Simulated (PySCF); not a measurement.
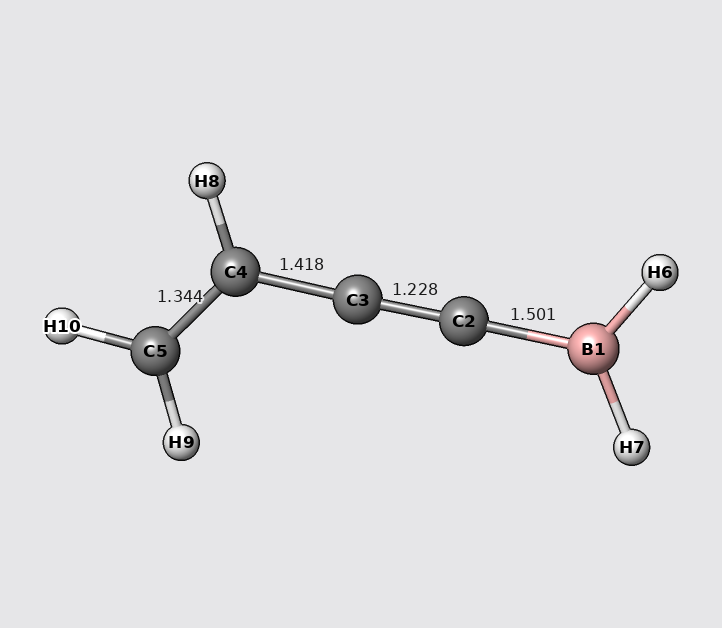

Bond lengths are marked in Å; every bond is drawn as one stick. Computed geometry: PBE0-D3(BJ)/def2-SVP optimisation. No frequency run is at hand to confirm it as a minimum.

Assign a bond order to each marked bond.

Answer. B1–C2 single; C2–C3 triple; C3–C4 single; C4–C5 double.

Write the SMILES.

Answer. BC#CC=C

The PBE0-D3(BJ)/def2-SVP geometry optimisation behind this (10 atoms in its input) took 35 s of wall time on one thread of Arm Neoverse V1, with a peak memory of 0.38 GiB. The host was shared with other jobs, which can slow a run.
